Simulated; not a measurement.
Molecular dynamics of LiGe16 (part 1 of 5)

The run: molecular dynamics of LiGe16 (defect cell, 17 atoms in the cell). Method and program: DFT PBEsol, scalar-relativistic, plane waves, PAW, no spin polarisation.

One setting was made poor on purpose. It belongs to a series of runs on one base structure; here: dynamics from the start. Figures and captions count atoms from 1; the log counts them from 0 in places.

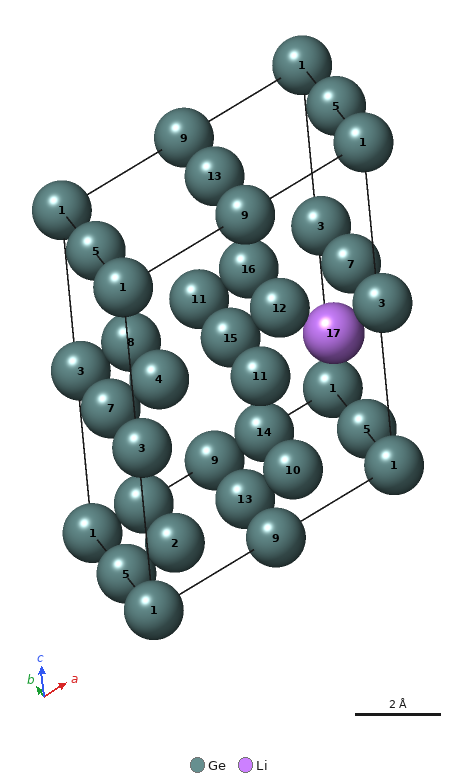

*The structure as given in the input (spheres-only view of the cell of the calculation, seen slightly off an axis; atoms are numbered from 1 in the order of the input). An atom can appear more than once, as a periodic image.*

## The input
```yaml
crystal:
  lattice:
    - [0.0, 5.66, 5.66]
    - [5.66, 0.0, 5.66]
    - [5.66, 5.66, 0.0]
  atoms:
    - { symbol: Ge, position: [0.00171873, -0.00059257, -0.00033282] }
    - { symbol: Ge, position: [0.13530831, 0.11954639, 0.1198764] }
    - { symbol: Ge, position: [0.01387652, -0.01237253, 0.49967235] }
    - { symbol: Ge, position: [0.13507597, 0.11979125, 0.62587618] }
    - { symbol: Ge, position: [0.01388135, 0.49940636, -0.01221971] }
    - { symbol: Ge, position: [0.13515939, 0.62554435, 0.1200805] }
    - { symbol: Ge, position: [0.01381958, 0.49930257, 0.49967712] }
    - { symbol: Ge, position: [0.14409345, 0.61870964, 0.61880776] }
    - { symbol: Ge, position: [0.50893806, -0.00271431, -0.00254942] }
    - { symbol: Ge, position: [0.62849997, 0.12385937, 0.12426688] }
    - { symbol: Ge, position: [0.50849505, -0.00273416, 0.4972252] }
    - { symbol: Ge, position: [0.63569773, 0.11708007, 0.62378918] }
    - { symbol: Ge, position: [0.50867083, 0.49681682, -0.00253543] }
    - { symbol: Ge, position: [0.6356134, 0.6236011, 0.11737803] }
    - { symbol: Ge, position: [0.51146042, 0.4962352, 0.49655515] }
    - { symbol: Ge, position: [0.63577544, 0.62371887, 0.62388149] }
    - { symbol: Li, position: [-0.10804379, 0.36940515, 0.36966314] }
basis:
  ecutwfc: 420.0
kpoints:
  mp_grid: { grid: [2, 2, 2] }
hamiltonian:
  xc: pbesol
scf:
  occupations: { method: fermi_dirac, width: 0.15 }
  lower_state_search: "off"
  max_iter: 50
md:
  timestep: 1
  n_steps: 200
  ensemble: nvt_nose_hoover
  temperature: 900.0
  initial_velocities: maxwell_boltzmann
  seed: 118822
  nose_hoover: { tau: 5.0, chain_length: 1 }
```

Launch command:
```bash
dft run input.yaml --threads 2 --pin off --max-ram 5120MiB --backend cpu --events-out ev --progress --plain --runs-dir out
```

## Log
```
Warning: md: disabling space-group detection — thermal motion breaks the input geometry's symmetry, so no spatial operation reduces the k-mesh or symmetrises the density; time reversal is kept, so that k and −k are solved as one point where they differ and the mesh holds both, and exact exchange and, on two spinor components, a DFT+U term hold to it where the run has them: on two components no moment then forms, and a state that bears one, which a typed moment (crystal.atoms[].spin; refused beside efield: under a hybrid functional) reaches, can lie lower, under hf by electronvolts; crystal.symmetry.detect: false (a key that needs symmetry detection or time reversal refuses this as the deck is read) with time_reversal: false beside it drops time reversal too
band count auto-derived: 140 (N_el = 227.0; filled up to band 114; 137 by the electrons, moments and atoms)
Engine: dft, x86_64-unknown-linux-gnu
Pseudopotentials: kind: paw
Pseudopotential: Ge, paw, valence charge 14, recommended cutoff 420 eV (normal), Ge.paw
Pseudopotential: Li, paw, valence charge 3, recommended cutoff 420 eV (normal), Li.paw
Functional definition: PBEsol
  exchange = pbesol_x
  correlation = pbesol_c
Crystal: 17 atoms, lattice volume = 362.643 Å³
Basis set: ecut = 420 eV, 7119 PW (Γ), exchange–correlation on 108×108×108 points (8 copies of the dense FFT grid, shifted against one another)
Bands: 140, of which v1, the nominal top of the filled ones, is band 114 counted from 1 (113 counted from 0)
Symmetry: 1 space group operations
k-points: 8
Non-local potential: Ge, projectors of the file, l = 0: 2, l = 1: 2, l = 2: 3, l = 3: 1
Non-local potential: Li, projectors of the file, l = 0: 3, l = 1: 2, l = 2: 1
PAW form: soft (Blöchl's): semilocal exchange-correlation on the pseudo side does not see the compensation charge
PAW frozen core: Ge, regenerated for the run's functional, and the local potential with it (the file was generated under x = pbe(κ = 0.804, μ = 0.2195149727645171), c = pbe(β = 0.06672455060314922))
PAW one-centre angular grid: Ge, 590 points (default); XC on 64 Gauss nodes
PAW one-centre angular grid: Li, 110 points (default); XC on 64 Gauss nodes
Initial density: superposition of atomic densities (neutral atoms: chi_scale 0, normalization atom), corrected by the library's trained network
Initial wavefunctions: pseudopotential atomic-orbital guess
Functional: x = pbesol(κ = 0.804, μ = 0.12345679012345678), c = pbesol(β = 0.046)
SCF iter   1: F=—  HF=-68257.088946 eV  |F-HF|=—  |Δ(HF+E_count)|=         —  Δρ=2.01e-3  dr2=1.87e-2  ethr=1.77e-3  ⟨swp⟩=5.4  Hψ=3786  notcnv=0  defer=5
preconditioner: auto → LDOS  [metal: Δε(μ)=0.339 eV  Ē_g=22.666 eV  σ=0.150 eV  W_gap=0.44  n_scr=112 (ndim 8)  ℏωp=29.2 eV  f_vac=0.063  D(μ)=4.49/eV (n_scr^D=14)  β→1.0]
SCF iter   2: F=—  HF=-68257.076558 eV  |F-HF|=—  |Δ(HF+E_count)|=   1.24e-2  Δρ=7.55e-4  dr2=5.57e-3  ethr=8.23e-6  ⟨swp⟩=2.0  Hψ=2197  notcnv=0  defer=5
SCF iter   3: F=—  HF=-68257.075383 eV  |F-HF|=—  |Δ(HF+E_count)|=   1.18e-3  Δρ=2.98e-4  dr2=8.95e-4  ethr=2.45e-6  ⟨swp⟩=2.0  Hψ=2032  notcnv=0  defer=5
SCF iter   4: F=—  HF=-68257.075189 eV  |F-HF|=—  |Δ(HF+E_count)|=   1.93e-4  Δρ=5.38e-5  dr2=2.11e-5  ethr=3.94e-7  ⟨swp⟩=3.0  Hψ=2200  notcnv=0  defer=5
SCF iter   5: F=—  HF=-68257.075197 eV  |F-HF|=—  |Δ(HF+E_count)|=   7.82e-6  Δρ=2.09e-5  dr2=2.19e-6  ethr=9.28e-9  ⟨swp⟩=2.0  Hψ=2033  notcnv=0  defer=5
SCF iter   6: F=—  HF=-68257.075159 eV  |F-HF|=—  |Δ(HF+E_count)|=   3.81e-5  Δρ=4.18e-6  dr2=1.18e-7  ethr=9.64e-10  ⟨swp⟩=2.0  Hψ=1994  notcnv=0  defer=5
SCF iter   7: F=-68257.075159 eV  HF=-68257.075159 eV  |F-HF|=1.92e-9  |Δ(HF+E_count)|=   3.10e-8  Δρ=1.52e-6  dr2=1.17e-8  ethr=7.49e-12  ⟨swp⟩=4.0  Hψ=3264  notcnv=0
SCF 1 converged in 7 iterations: F = -68257.075159 eV  dr2 = 1.17e-8
  greatest PAW one-centre occupation: 1.000 electrons in one spin orbital (limit 2), on the Li atom at site 16 (counted from 0), in its partial waves of l = 0
md step     0: t =     0.00 fs  T =   900.0 K  F+E_penalty+E_count = -68257.07515919 eV  E_kin = 1.861344 eV  conserved = -68255.21381520 eV  (7 SCF iters)
Initial density: handed on by an earlier stage of this run
Initial wavefunctions: those handed on with the density
iter 1 solved again at ethr=1.38e-6 eV; its pass at ethr=3.10e-3 eV (dr2=3.14e-3 eV) is discarded
SCF iter   1: F=—  HF=-68257.070886 eV  |F-HF|=—  |Δ(HF+E_count)|=         —  Δρ=6.99e-4  dr2=3.28e-3  ethr=1.38e-6  ⟨swp⟩=2.0  Hψ=4648  notcnv=0
preconditioner: auto → LDOS  [metal: Δε(μ)=0.341 eV  Ē_g=22.676 eV  σ=0.150 eV  W_gap=0.46  n_scr=112 (ndim 8)  ℏωp=29.2 eV  f_vac=0.059  D(μ)=4.51/eV (n_scr^D=14)  β→1.0]
SCF iter   2: F=—  HF=-68257.070594 eV  |F-HF|=—  |Δ(HF+E_count)|=   2.92e-4  Δρ=4.32e-4  dr2=1.77e-3  ethr=1.38e-6  ⟨swp⟩=2.0  Hψ=2076  notcnv=0
SCF iter   3: F=—  HF=-68257.070039 eV  |F-HF|=—  |Δ(HF+E_count)|=   5.55e-4  Δρ=6.91e-5  dr2=3.61e-5  ethr=7.81e-7  ⟨swp⟩=2.0  Hψ=2045  notcnv=0
SCF iter   4: F=—  HF=-68257.070046 eV  |F-HF|=—  |Δ(HF+E_count)|=   6.68e-6  Δρ=1.60e-5  dr2=1.47e-6  ethr=1.59e-8  ⟨swp⟩=2.0  Hψ=2059  notcnv=0
SCF iter   5: F=—  HF=-68257.070009 eV  |F-HF|=—  |Δ(HF+E_count)|=   3.73e-5  Δρ=4.23e-6  dr2=4.42e-8  ethr=6.50e-10  ⟨swp⟩=2.0  Hψ=1961  notcnv=0
SCF iter   6: F=-68257.070009 eV  HF=-68257.070009 eV  |F-HF|=5.24e-10  |Δ(HF+E_count)|=   2.44e-8  Δρ=1.10e-6  dr2=3.33e-9  ethr=7.49e-12  ⟨swp⟩=4.0  Hψ=3253  notcnv=0
SCF 2 converged in 6 iterations: F = -68257.070009 eV  dr2 = 3.33e-9
md step     1: t =     1.00 fs  T =   897.5 K  F+E_penalty+E_count = -68257.07000878 eV  E_kin = 1.856261 eV  conserved = -68255.21379860 eV  (6 SCF iters)
[... from here on the SCF iterations and repeated set-up lines of each step are left out, up to the last step ...]
SCF 3 converged in 6 iterations: F = -68257.054520 eV  dr2 = 3.41e-9
md step     2: t =     2.00 fs  T =   890.3 K  F+E_penalty+E_count = -68257.05451957 eV  E_kin = 1.841349 eV  conserved = -68255.21377562 eV  (6 SCF iters)
md step     3: t =     3.00 fs  T =   879.1 K  F+E_penalty+E_count = -68257.02902152 eV  E_kin = 1.818085 eV  conserved = -68255.21374600 eV  (6 SCF iters)
md step     4: t =     4.00 fs  T =   864.8 K  F+E_penalty+E_count = -68256.99393342 eV  E_kin = 1.788624 eV  conserved = -68255.21370958 eV  (6 SCF iters)
md step     5: t =     5.00 fs  T =   848.8 K  F+E_penalty+E_count = -68256.94973707 eV  E_kin = 1.755544 eV  conserved = -68255.21366581 eV  (4 SCF iters)
md step     6: t =     6.00 fs  T =   832.4 K  F+E_penalty+E_count = -68256.89694997 eV  E_kin = 1.721595 eV  conserved = -68255.21361433 eV  (2 SCF iters)
md step     7: t =     7.00 fs  T =   816.9 K  F+E_penalty+E_count = -68256.83610037 eV  E_kin = 1.689474 eV  conserved = -68255.21355525 eV  (3 SCF iters)
md step     8: t =     8.00 fs  T =   803.5 K  F+E_penalty+E_count = -68256.76770772 eV  E_kin = 1.661667 eV  conserved = -68255.21348824 eV  (3 SCF iters)
md step     9: t =     9.00 fs  T =   793.1 K  F+E_penalty+E_count = -68256.69227062 eV  E_kin = 1.640359 eV  conserved = -68255.21341288 eV  (2 SCF iters)
md step    10: t =    10.00 fs  T =   786.9 K  F+E_penalty+E_count = -68256.61026316 eV  E_kin = 1.627396 eV  conserved = -68255.21332958 eV  (6 SCF iters)
md step    11: t =    11.00 fs  T =   785.4 K  F+E_penalty+E_count = -68256.52213957 eV  E_kin = 1.624271 eV  conserved = -68255.21323834 eV  (3 SCF iters)
md step    12: t =    12.00 fs  T =   789.2 K  F+E_penalty+E_count = -68256.42834670 eV  E_kin = 1.632132 eV  conserved = -68255.21314013 eV  (3 SCF iters)
md step    13: t =    13.00 fs  T =   798.7 K  F+E_penalty+E_count = -68256.32934296 eV  E_kin = 1.651748 eV  conserved = -68255.21303679 eV  (3 SCF iters)
md step    14: t =    14.00 fs  T =   814.0 K  F+E_penalty+E_count = -68256.22562181 eV  E_kin = 1.683452 eV  conserved = -68255.21292952 eV  (3 SCF iters)
md step    15: t =    15.00 fs  T =   835.0 K  F+E_penalty+E_count = -68256.11773770 eV  E_kin = 1.727015 eV  conserved = -68255.21282033 eV  (2 SCF iters)
md step    16: t =    16.00 fs  T =   861.4 K  F+E_penalty+E_count = -68256.00633114 eV  E_kin = 1.781465 eV  conserved = -68255.21271229 eV  (3 SCF iters)
md step    17: t =    17.00 fs  T =   892.0 K  F+E_penalty+E_count = -68255.89214914 eV  E_kin = 1.844874 eV  conserved = -68255.21260877 eV  (3 SCF iters)
md step    18: t =    18.00 fs  T =   925.5 K  F+E_penalty+E_count = -68255.77605613 eV  E_kin = 1.914155 eV  conserved = -68255.21251295 eV  (2 SCF iters)
md step    19: t =    19.00 fs  T =   959.8 K  F+E_penalty+E_count = -68255.65903131 eV  E_kin = 1.984970 eV  conserved = -68255.21242814 eV  (3 SCF iters)
md step    20: t =    20.00 fs  T =   992.1 K  F+E_penalty+E_count = -68255.54214866 eV  E_kin = 2.051853 eV  conserved = -68255.21235701 eV  (6 SCF iters)
md step    21: t =    21.00 fs  T =  1019.6 K  F+E_penalty+E_count = -68255.42653999 eV  E_kin = 2.108663 eV  conserved = -68255.21230107 eV  (3 SCF iters)
md step    22: t =    22.00 fs  T =  1039.3 K  F+E_penalty+E_count = -68255.31334379 eV  E_kin = 2.149391 eV  conserved = -68255.21226088 eV  (3 SCF iters)
md step    23: t =    23.00 fs  T =  1048.9 K  F+E_penalty+E_count = -68255.20364793 eV  E_kin = 2.169194 eV  conserved = -68255.21223501 eV  (2 SCF iters)
md step    24: t =    24.00 fs  T =  1047.0 K  F+E_penalty+E_count = -68255.09843577 eV  E_kin = 2.165414 eV  conserved = -68255.21222096 eV  (3 SCF iters)
md step    25: t =    25.00 fs  T =  1033.9 K  F+E_penalty+E_count = -68254.99854468 eV  E_kin = 2.138226 eV  conserved = -68255.21221562 eV  (3 SCF iters)
md step    26: t =    26.00 fs  T =  1010.9 K  F+E_penalty+E_count = -68254.90464344 eV  E_kin = 2.090691 eV  conserved = -68255.21221556 eV  (2 SCF iters)
md step    27: t =    27.00 fs  T =   980.7 K  F+E_penalty+E_count = -68254.81722832 eV  E_kin = 2.028180 eV  conserved = -68255.21221760 eV  (3 SCF iters)
md step    28: t =    28.00 fs  T =   946.4 K  F+E_penalty+E_count = -68254.73663517 eV  E_kin = 1.957393 eV  conserved = -68255.21221941 eV  (3 SCF iters)
md step    29: t =    29.00 fs  T =   911.6 K  F+E_penalty+E_count = -68254.66306149 eV  E_kin = 1.885296 eV  conserved = -68255.21221965 eV  (2 SCF iters)
md step    30: t =    30.00 fs  T =   879.2 K  F+E_penalty+E_count = -68254.59659322 eV  E_kin = 1.818263 eV  conserved = -68255.21221785 eV  (6 SCF iters)
md step    31: t =    31.00 fs  T =   851.8 K  F+E_penalty+E_count = -68254.53723168 eV  E_kin = 1.761561 eV  conserved = -68255.21221480 eV  (3 SCF iters)
md step    32: t =    32.00 fs  T =   831.3 K  F+E_penalty+E_count = -68254.48491799 eV  E_kin = 1.719174 eV  conserved = -68255.21221148 eV  (3 SCF iters)
md step    33: t =    33.00 fs  T =   819.0 K  F+E_penalty+E_count = -68254.43955341 eV  E_kin = 1.693839 eV  conserved = -68255.21220849 eV  (3 SCF iters)
md step    34: t =    34.00 fs  T =   815.8 K  F+E_penalty+E_count = -68254.40101496 eV  E_kin = 1.687178 eV  conserved = -68255.21220638 eV  (3 SCF iters)
md step    35: t =    35.00 fs  T =   821.9 K  F+E_penalty+E_count = -68254.36916636 eV  E_kin = 1.699804 eV  conserved = -68255.21220556 eV  (2 SCF iters)
md step    36: t =    36.00 fs  T =   837.1 K  F+E_penalty+E_count = -68254.34386469 eV  E_kin = 1.731335 eV  conserved = -68255.21220641 eV  (3 SCF iters)
md step    37: t =    37.00 fs  T =   860.8 K  F+E_penalty+E_count = -68254.32496324 eV  E_kin = 1.780282 eV  conserved = -68255.21220903 eV  (3 SCF iters)
md step    38: t =    38.00 fs  T =   891.5 K  F+E_penalty+E_count = -68254.31231206 eV  E_kin = 1.843852 eV  conserved = -68255.21221271 eV  (2 SCF iters)
md step    39: t =    39.00 fs  T =   927.3 K  F+E_penalty+E_count = -68254.30575720 eV  E_kin = 1.917734 eV  conserved = -68255.21221674 eV  (3 SCF iters)
md step    40: t =    40.00 fs  T =   965.1 K  F+E_penalty+E_count = -68254.30514008 eV  E_kin = 1.996012 eV  conserved = -68255.21221999 eV  (6 SCF iters)
md step    41: t =    41.00 fs  T =  1001.6 K  F+E_penalty+E_count = -68254.31029857 eV  E_kin = 2.071392 eV  conserved = -68255.21222206 eV  (3 SCF iters)
md step    42: t =    42.00 fs  T =  1032.7 K  F+E_penalty+E_count = -68254.32107032 eV  E_kin = 2.135866 eV  conserved = -68255.21222319 eV  (3 SCF iters)
md step    43: t =    43.00 fs  T =  1055.0 K  F+E_penalty+E_count = -68254.33729782 eV  E_kin = 2.181850 eV  conserved = -68255.21222277 eV  (3 SCF iters)
md step    44: t =    44.00 fs  T =  1065.5 K  F+E_penalty+E_count = -68254.35883323 eV  E_kin = 2.203565 eV  conserved = -68255.21222101 eV  (3 SCF iters)
md step    45: t =    45.00 fs  T =  1062.9 K  F+E_penalty+E_count = -68254.38554028 eV  E_kin = 2.198264 eV  conserved = -68255.21221869 eV  (2 SCF iters)
md step    46: t =    46.00 fs  T =  1047.7 K  F+E_penalty+E_count = -68254.41729033 eV  E_kin = 2.166843 eV  conserved = -68255.21221778 eV  (3 SCF iters)
md step    47: t =    47.00 fs  T =  1022.0 K  F+E_penalty+E_count = -68254.45395150 eV  E_kin = 2.113602 eV  conserved = -68255.21222061 eV  (3 SCF iters)
md step    48: t =    48.00 fs  T =   988.9 K  F+E_penalty+E_count = -68254.49537239 eV  E_kin = 2.045223 eV  conserved = -68255.21222883 eV  (2 SCF iters)
md step    49: t =    49.00 fs  T =   952.2 K  F+E_penalty+E_count = -68254.54136381 eV  E_kin = 1.969395 eV  conserved = -68255.21224461 eV  (3 SCF iters)
md step    50: t =    50.00 fs  T =   915.6 K  F+E_penalty+E_count = -68254.59168216 eV  E_kin = 1.893510 eV  conserved = -68255.21226932 eV  (6 SCF iters)
md step    51: t =    51.00 fs  T =   881.8 K  F+E_penalty+E_count = -68254.64601807 eV  E_kin = 1.823772 eV  conserved = -68255.21230395 eV  (3 SCF iters)
md step    52: t =    52.00 fs  T =   853.3 K  F+E_penalty+E_count = -68254.70399075 eV  E_kin = 1.764775 eV  conserved = -68255.21234916 eV  (3 SCF iters)
md step    53: t =    53.00 fs  T =   831.4 K  F+E_penalty+E_count = -68254.76514740 eV  E_kin = 1.719487 eV  conserved = -68255.21240396 eV  (3 SCF iters)
md step    54: t =    54.00 fs  T =   816.9 K  F+E_penalty+E_count = -68254.82896588 eV  E_kin = 1.689443 eV  conserved = -68255.21246653 eV  (2 SCF iters)
md step    55: t =    55.00 fs  T =   809.9 K  F+E_penalty+E_count = -68254.89485887 eV  E_kin = 1.675016 eV  conserved = -68255.21253521 eV  (3 SCF iters)
md step    56: t =    56.00 fs  T =   810.2 K  F+E_penalty+E_count = -68254.96217777 eV  E_kin = 1.675657 eV  conserved = -68255.21260797 eV  (3 SCF iters)
md step    57: t =    57.00 fs  T =   817.2 K  F+E_penalty+E_count = -68255.03021761 eV  E_kin = 1.690053 eV  conserved = -68255.21268226 eV  (2 SCF iters)
md step    58: t =    58.00 fs  T =   829.8 K  F+E_penalty+E_count = -68255.09822259 eV  E_kin = 1.716224 eV  conserved = -68255.21275561 eV  (3 SCF iters)
md step    59: t =    59.00 fs  T =   846.9 K  F+E_penalty+E_count = -68255.16539435 eV  E_kin = 1.751554 eV  conserved = -68255.21282589 eV  (3 SCF iters)
md step    60: t =    60.00 fs  T =   866.9 K  F+E_penalty+E_count = -68255.23090486 eV  E_kin = 1.792838 eV  conserved = -68255.21289109 eV  (6 SCF iters)
md step    61: t =    61.00 fs  T =   887.9 K  F+E_penalty+E_count = -68255.29391538 eV  E_kin = 1.836368 eV  conserved = -68255.21295026 eV  (3 SCF iters)
md step    62: t =    62.00 fs  T =   908.1 K  F+E_penalty+E_count = -68255.35360194 eV  E_kin = 1.878123 eV  conserved = -68255.21300323 eV  (3 SCF iters)
md step    63: t =    63.00 fs  T =   925.5 K  F+E_penalty+E_count = -68255.40918671 eV  E_kin = 1.914081 eV  conserved = -68255.21304906 eV  (3 SCF iters)
md step    64: t =    64.00 fs  T =   938.3 K  F+E_penalty+E_count = -68255.45997228 eV  E_kin = 1.940629 eV  conserved = -68255.21308764 eV  (3 SCF iters)
md step    65: t =    65.00 fs  T =   945.3 K  F+E_penalty+E_count = -68255.50537463 eV  E_kin = 1.955004 eV  conserved = -68255.21311988 eV  (3 SCF iters)
md step    66: t =    66.00 fs  T =   945.6 K  F+E_penalty+E_count = -68255.54494994 eV  E_kin = 1.955683 eV  conserved = -68255.21314631 eV  (3 SCF iters)
md step    67: t =    67.00 fs  T =   939.3 K  F+E_penalty+E_count = -68255.57841081 eV  E_kin = 1.942592 eV  conserved = -68255.21316749 eV  (3 SCF iters)
md step    68: t =    68.00 fs  T =   927.0 K  F+E_penalty+E_count = -68255.60562933 eV  E_kin = 1.917098 eV  conserved = -68255.21318391 eV  (2 SCF iters)
md step    69: t =    69.00 fs  T =   909.9 K  F+E_penalty+E_count = -68255.62662703 eV  E_kin = 1.881759 eV  conserved = -68255.21319568 eV  (3 SCF iters)
md step    70: t =    70.00 fs  T =   889.6 K  F+E_penalty+E_count = -68255.64155435 eV  E_kin = 1.839932 eV  conserved = -68255.21320263 eV  (6 SCF iters)
```

Time and hardware: the PBEsol dynamics run behind this (17 atoms in its input) took 14 min on 2 threads of Intel Xeon Platinum 8559C (Emerald Rapids), with a peak memory of 1.3 GiB. The host was shared, and the program was a development build.
